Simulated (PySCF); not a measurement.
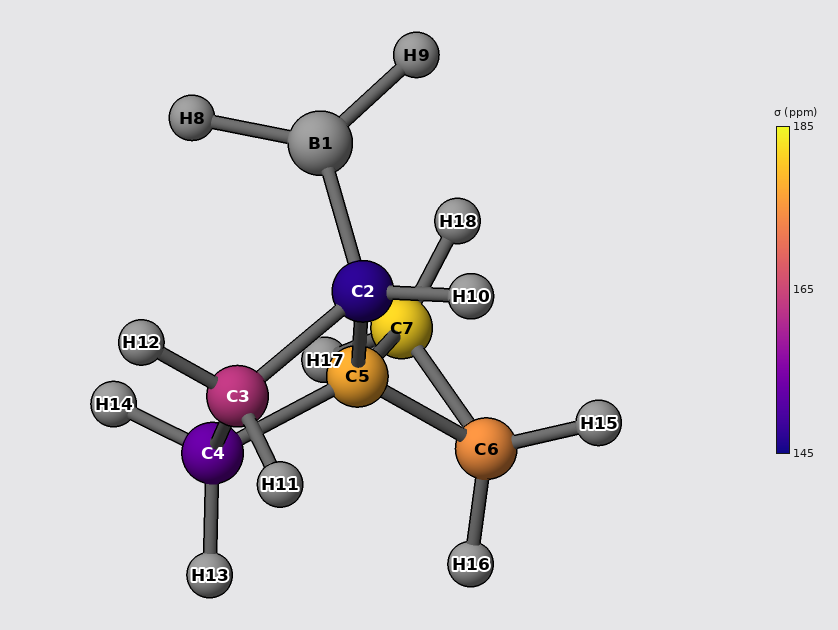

Atoms are coloured by their isotropic NMR shieldings (C only, the others grey). The geometry was computed by an optimisation with PBE0-D3(BJ)/def2-SVP. No frequency run is at hand to confirm it as a minimum. Method: GIAO PBE0/pcSseg-1 NMR shielding, non-relativistic, IEF-PCM chloroform (PySCF 2.14.0).

Which C atom is the most shielded (lowest chemical shift)?

Answer. C7 (181.6 ppm).

Which C atom is the least shielded (highest chemical shift)?

Answer. C2 (147.3 ppm).

How wide is the range of C shifts?

Answer. 34.3 ppm.

Give the isotropic NMR shieldings of the C atoms atom by atom.

```
atom  σ (ppm)
  C2    147.3
  C3    163.1
  C4    153.0
  C5    177.6
  C6    174.8
  C7    181.6
```

Run time: the PBE0/pcSseg-1 NMR shielding run behind this (18 atoms in its input) needed 37 s (wall time) on one thread (processor not recorded).
